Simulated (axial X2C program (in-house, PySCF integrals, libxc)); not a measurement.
## Relativistic diatomic calculation, with input and output: NbN⁻

System: NbN⁻, single determinant with M_S = 1/2 and |Λ| = 2.
Method: PBE50, spin-free X2C-1e, Nb dyall-acv3z, N dyall-av3z (cores contracted) (axial X2C program (in-house, PySCF integrals, libxc)).

### Input file
```
{"zs": [41, 7], "q": -1, "bas": ["dyall-acv3z", "dyall-av3z"], "levels": ["PBE0", "HF", "PBE50"], "cc": true, "r0": 1.85, "thr": -1.0, "nmax": 90, "npts": 10, "nst": 2, "ntry": 6}
```

The line is the task of a batch: nuclear charges, charge, bases, the levels to run, a first guess of the distance and further settings. This report covers PBE50 without spin-orbit coupling. The log is that of the reference distance 1.658 Å.

Launched within a batch (the task file carries these settings):
```bash
python <driver script> task.json out
```

### The program's output
```
spin-free X2C-1e  PBE50
basis functions 220  fitting functions 1046  grid points 5073
iter        total energy     max residual
   1      -3873.948526642     9.19e-02
   2      -3873.951471409     5.73e-03
   3      -3873.947747879     1.70e-02
   4      -3873.952240455     6.09e-04
   5      -3873.952262724     3.83e-04
   6      -3873.952271440     4.00e-04
   7      -3873.952275895     1.83e-04
   8      -3873.952280115     1.30e-04
   9      -3873.952282213     5.93e-05
  10      -3873.952282632     2.53e-05
  11      -3873.952282662     1.07e-05
  12      -3873.952282671     3.46e-06
  13      -3873.952282673     1.41e-06
  14      -3873.952282674     9.04e-07
converged
one-electron -5535.59911156  Coulomb 1696.61470858  exact exchange -62.18127413  xc functional -64.38724461  nuclear repulsion 91.60063904
```

### The points of the curve

```csv
R (Å),E (hartree),"dipole (D; origin at the first atom, positive when the second is positive)",highest filled (eV),lowest empty (eV)
1.442,−3873.898832,1.71,−0.05,1.82
1.509,−3873.931943,0.81,−0.15,1.83
1.558,−3873.945719,0.16,−0.22,1.84
1.608,−3873.952018,−0.44,−0.29,1.85
1.658,−3873.952283,−1.00,−0.36,1.85
1.716,−3873.946652,−1.59,−0.42,1.86
1.774,−3873.936289,−2.08,−0.47,1.86
1.849,−3873.919140,−2.40,−0.47,1.86
1.940,−3873.897936,−2.30,−0.39,1.85
2.072,−3873.871638,−1.98,−0.28,1.83
```

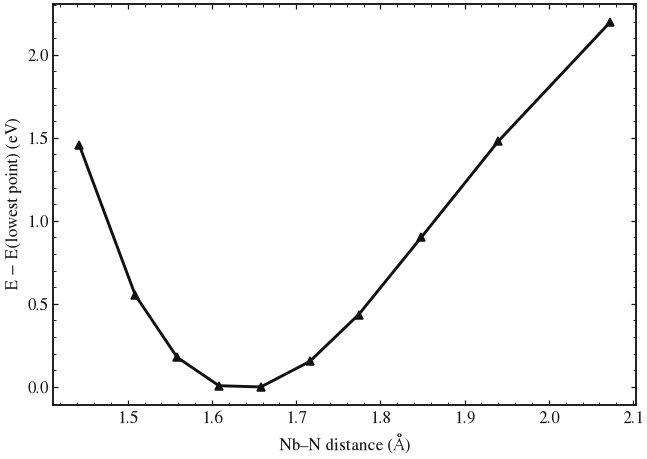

Figure 1. Energy at 10 bond lengths, for one set of occupations held fixed; the line joins the points. A polynomial of degree 6 through 9 points gives rₑ = 1.635 Å, ωₑ = 1144 cm⁻¹, ωₑxₑ = 4.4 cm⁻¹ and Bₑ = 0.5181 cm⁻¹. The minimum lies 5.60 eV below Nb⁻ + N, each computed as one determinant at the same level.

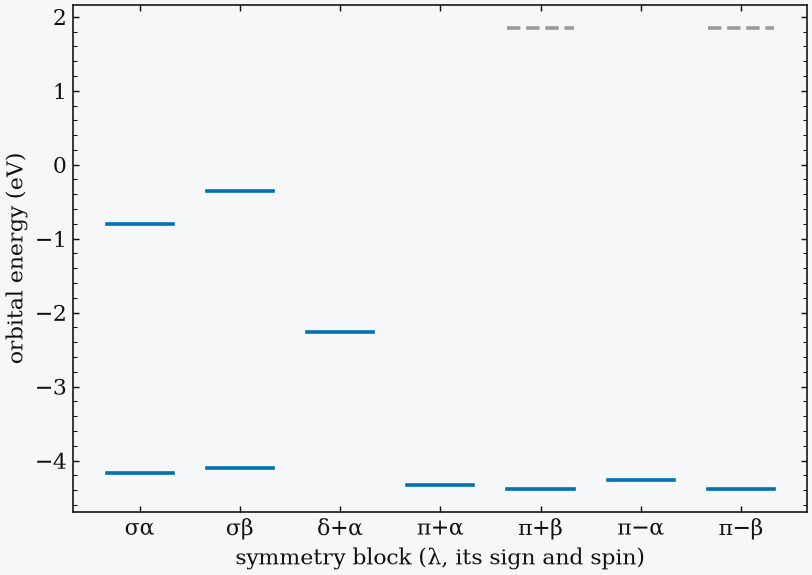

Figure 2. Orbital energies near the frontier at 1.66 Å, filled (solid) and empty (dashed); a label such as π−α means λ = −1 and α spin. The highest filled orbital (σβ; 65 % Nb s, 16 % Nb p) lies at −0.36 eV, the lowest empty one (π+β; 99 % Nb p) at 1.85 eV.

### Key numbers

| quantity | value |
| --- | --- |
| outcome | converged |
| bond length rₑ | 1.635 Å |
| ωₑ | 1144 cm⁻¹ |
| energy at the minimum | −3873.95283 hartree |
| depth below the fragments | 5.60 eV |
| largest ⟨S²⟩ along the curve | 2.16 |
| hardware | 1 thread of Arm Neoverse V2, 24 GiB of memory available, shared host |
| wall time | 7.6 s |

### Notes

⟨S²⟩ reaches 2.16 where a pure state of this multiplicity has 0.75, so the determinant is spin-contaminated.
